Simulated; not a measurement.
## Single-point calculation of LaSe

- system: LaSe (Fm-3m, 2 atoms in the cell)
- method: DFT PBEsol, scalar-relativistic, plane waves, PAW, no spin polarisation

The structure was built on a prototype by a generator; it need not be a known phase. Figures and captions count atoms from 1; the log counts them from 0 in places.

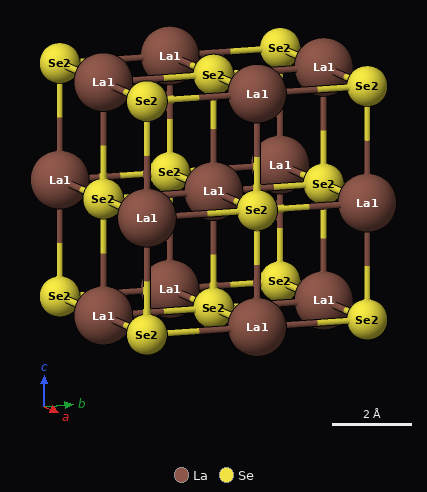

*The structure as given in the input (ball-and-stick view of the cell 4 times as large as that of the calculation, set on its symmetry axes, seen slightly off an axis; atoms are numbered from 1 in the order of the input).*

The input:
```yaml
crystal:
  lattice:
    - [0.0, 3.0095051577, 3.0095051577]
    - [3.0095051577, 0.0, 3.0095051577]
    - [3.0095051577, 3.0095051577, 0.0]
  atoms:
    - { symbol: La, position: [0.5, 0.5, 0.5] }
    - { symbol: Se, position: [0.0, 0.0, 0.0] }
basis:
  ecutwfc: 420
kpoints:
  mp_grid: { grid: [14, 14, 14] }
hamiltonian:
  xc: pbesol
scf:
  occupations: { method: gaussian, width: 0.15 }
output:
  forces: true
  stress: true
  eigenvalues: true
```

Hardware: 2 threads of Arm Neoverse V1, 24 GiB of memory available, shared host.

Command:
```bash
dft run input.yaml --threads 2 --pin off --max-ram 5120MiB --backend cpu --events-out ev --progress --plain --runs-dir out
```

The program's output:
```
Engine: dft, aarch64-unknown-linux-gnu
Pseudopotentials: kind: paw
Pseudopotential: La, paw, valence charge 11, recommended cutoff 420 eV (normal), La.paw
Pseudopotential: Se, paw, valence charge 16, recommended cutoff 420 eV (normal), Se.paw
Functional definition: PBEsol
  exchange = pbesol_x
  correlation = pbesol_c
Crystal: 2 atoms, lattice volume = 54.515 Å³
Basis set: ecut = 420 eV, 1067 PW (Γ), exchange–correlation on 60×60×60 points (8 copies of the dense FFT grid, shifted against one another)
Bands: 18, of which v1, the nominal top of the filled ones, is band 14 counted from 1 (13 counted from 0)
Symmetry: 48 space group operations
Space group: Fm-3m (ITA 225), of the structure as read, at distance tolerance 3.8e-5 Å
k-points: 104 of 2744
Non-local potential: La, projectors of the file, l = 0: 3, l = 1: 2, l = 2: 2, l = 3: 3
Non-local potential: Se, projectors of the file, l = 0: 2, l = 1: 2, l = 2: 3, l = 3: 1
PAW form: soft (Blöchl's): semilocal exchange-correlation on the pseudo side does not see the compensation charge
PAW frozen core: La, regenerated for the run's functional, and the local potential with it (the file was generated under x = pbe(κ = 0.804, μ = 0.2195149727645171), c = pbe(β = 0.06672455060314922))
PAW frozen core: Se, regenerated for the run's functional, and the local potential with it (the file was generated under x = pbe(κ = 0.804, μ = 0.2195149727645171), c = pbe(β = 0.06672455060314922))
PAW one-centre angular grid: La, 590 points (default); XC on 64 Gauss nodes
PAW one-centre angular grid: Se, 590 points (default); XC on 64 Gauss nodes
Initial density: superposition of atomic densities (neutral atoms: chi_scale 0, normalization atom), corrected by the library's trained network
Initial wavefunctions: pseudopotential atomic-orbital guess
Functional: x = pbesol(κ = 0.804, μ = 0.12345679012345678), c = pbesol(β = 0.046)
SCF iter   1: F=—  HF=-11589.546250 eV  |F-HF|=—  |Δ(HF+E_count)|=         —  Δρ=2.21e-3  dr2=3.70e-3  ethr=1.77e-3  ⟨swp⟩=4.0  Hψ=7426  notcnv=0
preconditioner: auto → Kerker (q_TF=auto, 2.427 Å⁻¹)  [metal: Δε(μ)=0.015 eV  Ē_g=11.615 eV  σ=0.150 eV  W_gap=0.06  n_scr=14 (ndim 8)  ℏωp=19.5 eV  f_vac=0.000  D(μ)=1.27/eV (n_scr^D=8)]
SCF iter   2: F=—  HF=-11589.544674 eV  |F-HF|=—  |Δ(HF+E_count)|=   1.58e-3  Δρ=1.26e-3  dr2=1.12e-3  ethr=1.37e-5  ⟨swp⟩=2.6  Hψ=4132  notcnv=0
SCF iter   3: F=—  HF=-11589.544497 eV  |F-HF|=—  |Δ(HF+E_count)|=   1.78e-4  Δρ=4.95e-4  dr2=2.01e-4  ethr=4.16e-6  ⟨swp⟩=2.3  Hψ=2456  notcnv=0
SCF iter   4: F=—  HF=-11589.544466 eV  |F-HF|=—  |Δ(HF+E_count)|=   3.10e-5  Δρ=1.48e-4  dr2=1.15e-5  ethr=7.46e-7  ⟨swp⟩=2.0  Hψ=2323  notcnv=0
SCF iter   5: F=—  HF=-11589.544463 eV  |F-HF|=—  |Δ(HF+E_count)|=   2.81e-6  Δρ=3.79e-5  dr2=8.15e-7  ethr=4.28e-8  ⟨swp⟩=2.1  Hψ=3271  notcnv=0
SCF iter   6: F=-11589.544463 eV  HF=-11589.544463 eV  |F-HF|=2.26e-8  |Δ(HF+E_count)|=   2.09e-7  Δρ=9.42e-6  dr2=6.32e-8  ethr=3.70e-10  ⟨swp⟩=6.1  Hψ=8731  notcnv=0
SCF 1 converged in 6 iterations: F = -11589.544463 eV  dr2 = 6.32e-8
  greatest PAW one-centre occupation: 1.000 electrons in one spin orbital (limit 2), on the Se atom at site 1 (counted from 0), in its partial waves of l = 2
```

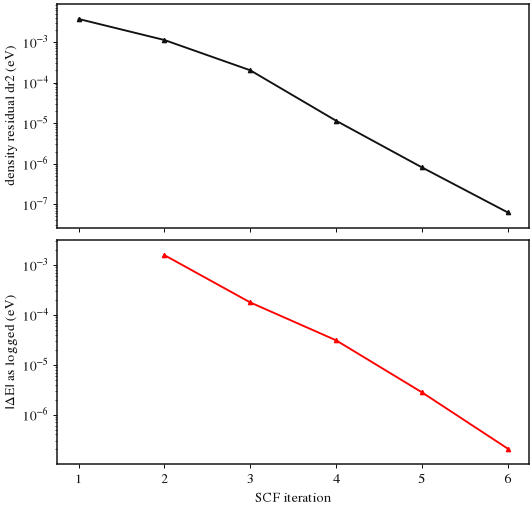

*Convergence of the self-consistent field: density residual dr2 and size of the energy change against the SCF iteration.*

The residual falls at every step.

```
SCF converged after 6 iterations
Free energy (F): -11589.544463 eV
Harris-Foulkes:  -11589.544463 eV  (|F-HF|=2.26e-8)
Internal energy: -11589.530083 eV  (E = F + TS)
E sigma→0 (E₀):  -11589.537273 eV
Entropy (-TS):   -0.014380 eV (-7.190 meV/atom)
Fermi energy:    12.293174 eV
--- Per-component energies (eV) ---
  E_band       = -373.013308
  E_kinetic    = 313.159913
  E_local      = -2788.066364  (includes V_loc(G=0)·N_el)
  E_nonlocal   = -494.856735
  E_hartree    = 1345.913895
  E_xc         = -243.149969
  E_vxc        = -247.344365  (∫ρ·V_xc dr)
  E_paw        = -7197.280499  (= ΣΔE_a)
  E_vpaw       = 152.270028  (= ΣTr[D̂ρ^β])
  E_aug_tail   = -0.000607  (compensation charges beyond the density's cutoff)
  E_ewald      = -2526.427677
  E_core_change = 1.177960  (= ΣΔE_core)
  E_smearing   = -0.014380  (= −TS)
  E_closure    = 0.000000  (closes the sum)
  Σ components = -11589.544463   (vs F -11589.544463, Δ=0.00e0)
--- Forces (eV/Å), atoms counted from 1 ---
  atom   1  La     0.00000000    -0.00000000    -0.00000000
  atom   2  Se    -0.00000000     0.00000000     0.00000000
  max |Σ_I F_I| component: 6.25e-30 eV/Å
--- Stress (GPa, compression-positive) ---
        0.040454      -0.000000       0.000000
        0.000000       0.040454       0.000000
        0.000000      -0.000000       0.040454
  P = ⅓ Tr σ = 0.0405 GPa (0.405 kbar)
--- Band table (eV; the first three rows and the last of 104) ---
  k-point 0: bands = ["-36.1804", "-36.1804", "-36.1707", "-36.1707", "-36.1707", "-20.8266", "-4.3975", "-4.3975", "-4.3975", "-1.8554", "9.3961", "9.3961", "9.3961", "12.4103", "12.4103", "12.4103", "13.3426", "13.3426"]
  k-point 1: bands = ["-36.1804", "-36.1804", "-36.1707", "-36.1707", "-36.1707", "-20.8238", "-4.4743", "-4.3994", "-4.3994", "-1.7629", "9.1706", "9.2717", "9.2717", "12.3913", "12.4834", "12.4834", "13.4679", "13.4679"]
  k-point 2: bands = ["-36.1805", "-36.1805", "-36.1707", "-36.1707", "-36.1707", "-20.8159", "-4.6670", "-4.4047", "-4.4047", "-1.5255", "8.6431", "8.9695", "8.9695", "12.3721", "12.6842", "12.6842", "13.7085", "13.7085"]
  k-point 103: bands = ["-36.1806", "-36.1804", "-36.1706", "-36.1706", "-36.1705", "-20.7514", "-4.8322", "-4.8188", "-4.7566", "-1.2129", "7.8439", "8.6130", "8.6762", "12.3569", "13.1351", "13.8891", "13.9142", "13.9639"]
```

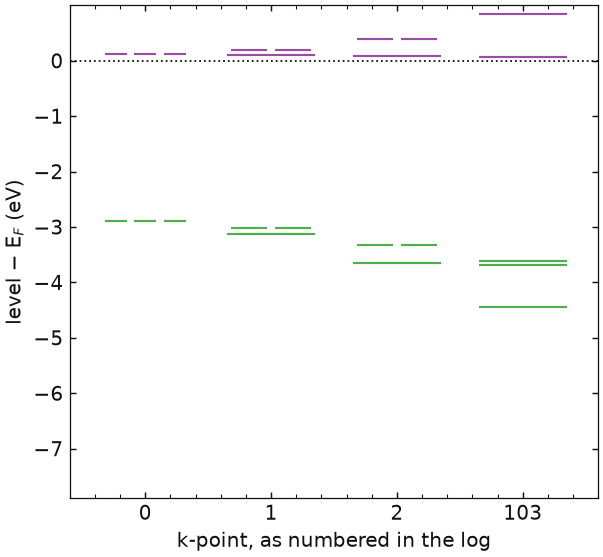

*Kohn–Sham levels near the Fermi level (dotted) at the few k-points that the log prints; levels within 0.02 eV of each other stand side by side.*

The system is metallic on the full mesh.

Results in brief:

```csv
quantity,value
outcome,converged
space group (tolerance 0.01 Å),Fm-3m (225)
electrons treated,27
free energy,−11589.5445 eV
Fermi energy,12.293 eV
gap on the k-point mesh,none (metallic)
pressure,0.04 GPa
largest force (length of the vector),under 0.001 eV/Å
wall time,2.6 s (CPU time 5 s)
peak memory,0.4 GiB
```
